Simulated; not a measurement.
# Glassy CaAl2SiO6 (120 atoms): cost and accuracy of settings, part 4 of 4

Aim: see how far forces, energy, pressure and gap of glassy CaAl2SiO6 (120 atoms) move when the settings change, and what each change costs. A setting counts as converged where the r.m.s. difference of forces stays under 1 % of the r.m.s. force.

Kohn-Sham DFT, PBE, PAW (set soft_2), plane waves.

The cell: 24 Al, 12 Ca, 72 O and 12 Si. The quench rate of 20 K/ps far exceeds what a furnace or splat quench reaches. The network of bonds at the start is that of the classical potential that made the cell. Only the Γ point is sampled, in a cell whose shortest periodic width is 11 Å.

So far, gap on the k-mesh (eV): step 12 (what the reference run shows) 3.45.

### 13. Distances and neighbours (continued)

Bond length by coordination (bonds to H left out):

| element | coordination | atoms | mean bond length (Å) |
| --- | --- | --- | --- |
| Al | 4 | 16 | 1.75 |
| Al | 5 | 7 | 1.87 |
| Al | 6 | 1 | 1.98 |
| Ca | 5 | 2 | 2.40 |
| Ca | 6 | 6 | 2.49 |
| Ca | 7 | 4 | 2.52 |
| O | 2 | 8 | 1.67 |
| O | 3 | 46 | 1.95 |
| O | 4 | 17 | 2.12 |
| O | 5 | 1 | 2.36 |

Rings of the network by King's shortest-path rule, up to 12 atoms, one path for each pair of neighbours; H, halogens, alkali and alkaline-earth atoms are left out, and the last column divides by all other atoms, bonded or not:

| ring size (atoms) | rings | per network atom |
| --- | --- | --- |
| 4 | 7 | 0.065 |
| 6 | 15 | 0.139 |
| 8 | 30 | 0.278 |
| 10 | 28 | 0.259 |
| 12 | 18 | 0.167 |

First main peaks of g(r), for some of the pairs, lie near 2.7 Å (O-O), 1.8 Å (O-Al), 2.4 Å (O-Ca), 1.6 Å (O-Si), 3.1 Å (Al-Al) and 3.3 Å (Al-Ca). Counting bonds as in the table, 67 % of Al atoms have 4, 50 % of Ca atoms have 6, 64 % of O atoms have 3 and all Si atoms have 4 bonded neighbours. 67 % of the oxygens bridge two formers (Si and Al) and 11 % are non-bridging; 21 % join three; 1 % join four. The commonest Al unit has 4 oxygens, 4 of them shared with other formers (14 of 24 atoms). Rings of 8 atoms are the most common (31 % of those counted); sizes run from 4 to 12, where the search stops.

Local excerpt of 14 atoms (numbers count through the whole input) about O107, which has 4 bonded neighbours where the commonest count for O is 3; x, y, z are measured from there.

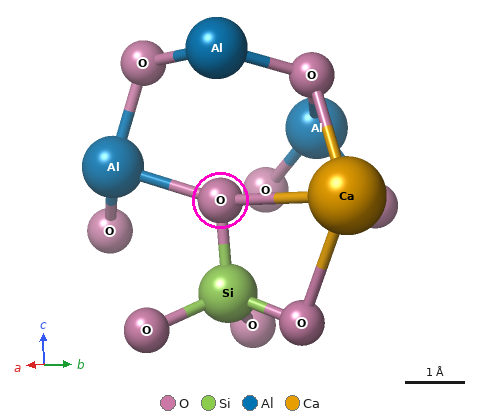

The atoms of the table, within 2.8 Å (arrows a, b, c point along x, y, z); some may hide others; the central atom is ringed.

| atom | x | y | z | distance (Å) | bonds | Löwdin charge (e) | Fx | Fy | Fz (eV/Å) |
| --- | --- | --- | --- | --- | --- | --- | --- | --- | --- |
| O107 | 0.00 | 0.00 | 0.00 | 0.00 | 4 | -0.81 | -0.40 | -0.47 | 1.10 |
| Si109 | -0.15 | 0.02 | -1.60 | 1.61 | 4 | 1.66 | 1.46 | -2.18 | 0.34 |
| Al6 | 0.46 | -1.83 | 0.60 | 1.98 | 5 | 1.30 | -0.50 | 0.56 | 0.81 |
| Al16 | -1.90 | 0.88 | 1.15 | 2.39 | 6 | 1.27 | -0.27 | 0.31 | 0.80 |
| O106 | 1.01 | -0.95 | -2.18 | 2.58 | 3 | -0.98 | 0.20 | 0.16 | -0.89 |
| O95 | 0.01 | 1.54 | -2.10 | 2.60 | 4 | -0.90 | -0.32 | 2.19 | -1.44 |
| O93 | -0.60 | -2.49 | -0.55 | 2.62 | 2 | -0.83 | 1.48 | 1.32 | 0.59 |
| O101 | -0.41 | 1.61 | 2.13 | 2.71 | 4 | -0.88 | 0.03 | 0.66 | -0.18 |
| Ca29 | 0.39 | 2.68 | 0.10 | 2.71 | 7 | 1.79 | -0.91 | -0.67 | 0.82 |
| O79 | 0.23 | -1.31 | 2.37 | 2.72 | 4 | -0.81 | -0.02 | 0.17 | 0.13 |
| O61 | -1.81 | 2.03 | -0.18 | 2.73 | 3 | -0.95 | 0.66 | 0.27 | -0.56 |
| O100 | -2.68 | -0.56 | 0.05 | 2.74 | 3 | -0.78 | 0.23 | 0.87 | 2.37 |
| Al18 | 0.78 | 0.41 | 2.66 | 2.80 | 4 | 1.30 | 0.92 | -0.70 | -2.02 |
| O66 | -1.72 | -0.35 | -2.23 | 2.83 | 3 | -0.74 | -0.35 | -0.14 | -1.30 |

The column of bonds counts only the pairs O-Al within 2.48 Å, O-Ca within 2.93 Å, O-Si within 2.12 Å; other neighbours, such as metal atoms beside each other in a compound, aren't counted, and periodic images can show an atom twice.

### 14. Summary of results

| Property | Result |
| --- | --- |
| free energy per atom | -694.5296 eV/atom |
| pressure | 8.868 GPa |
| r.m.s. force component | 1.249 eV/Å |
| gap (highest filled to lowest empty level) | 3.454 eV |
| wall time of the 8 DFT runs | 5.4 min |

What this shows: Tightening the reference moves its forces by 0.052 % with a cutoff of 500 eV, within the tolerance. No finished run tests a denser k-mesh on its own, so convergence there is open. Of the other numerical variants, cutoff 350 eV (0.64 %) stays within 1 % of the reference. Crystal.symmetry.detect = false and hamiltonian.dispersion = "d4" (1.00 %) is in doubt, since the dispersion model switches parameters near this geometry. Among the changes of functional, dispersion, potentials or spin set against this reference that can be judged, functional HSE06 moves the forces most, by 152 meV/Å r.m.s. (12 %). Left aside here: crystal.symmetry.detect = false and hamiltonian.dispersion = "d4" (12 meV/Å). The gap changes by +1.64 eV with HSE06.

The highest filled and lowest empty levels differ by 3.45 eV (at Γ alone); a semilocal functional tends to put such gaps too low. In a disordered cell it changes from sample to sample, and tail or defect levels can set it. Counting bonds as in the table, 67 % of Al atoms have 4, 50 % of Ca atoms have 6, 64 % of O atoms have 3 and all Si atoms have 4 bonded neighbours. 67 % of the oxygens bridge two formers (Si and Al) and 11 % are non-bridging; 21 % join three; 1 % join four.

Caveats: The force components of 1.2 eV/Å r.m.s. come partly from thermal motion and partly from the difference between the classical potential and DFT. The classical run held zero pressure, yet DFT finds 8.9 GPa in this frame, which points to a density or bond lengths far off those of this functional.

Against the measurements quoted at the start:

| quantity | measured | this cell | difference | method of the measurement |
| --- | --- | --- | --- | --- |
| nearest Si–O distance | 1.6 Å | 1.61 Å | +0.9 % | high-energy XRD, Gaussian fit to PDF |
| nearest Al–O distance | 1.75 Å | 1.77 Å | +1.1 % | high-energy XRD, Gaussian fit to PDF |
| number of O about Al | 3.95 | 4.38 | +10.8 % | high-energy XRD, Gaussian fit to PDF |
| nearest Ca–O distance | 2.34 Å | 2.39 Å | +2.1 % | high-energy XRD, Gaussian fit to PDF |
| number of O about Ca | 5.3 | 6.17 | +16.4 % | high-energy XRD, Gaussian fit to PDF |

The cell differs from the measured distances by up to 2.1 % and neighbour counts by up to 16.4 %. Distances of this cell are positions of the first main peak of g(r), or bond means where the peak is narrow; means over all bonds within a cutoff lie farther out for broad shells. The network comes from the model that made the cell; DFT did not move the atoms, so distances and counts test that model. Our coordination numbers hang on a cutoff, and experiments count neighbours in their own ways.

Measured cost of this study's runs, whether or not they are used above (SCF and DOS, CaAl2SiO6, 120 atoms, k-mesh 1×1×1), all on 8 threads of Intel Xeon Platinum 8259CL at 2.50GHz (Skylake/Cascade Lake), shared host:

| level | cutoff | wall time |
| --- | --- | --- |
| PBE | 420 eV | 14 s |
| PBEsol | 420 eV | 13 s |
| PBE | 500 eV | 16 s |
| PBE | 350 eV | 11 s |
| HSE06 | 420 eV | 3.1 min |
| PBE+D3(BJ) | 420 eV | 13 s |
| PBE | 1240 eV | 60 s |
| PBE+D4 | 420 eV | 13 s |

[Hosts, paths, dates, database ids (printed as entryN), source tags and the programs' standing remarks are cut or masked in the printed files.]
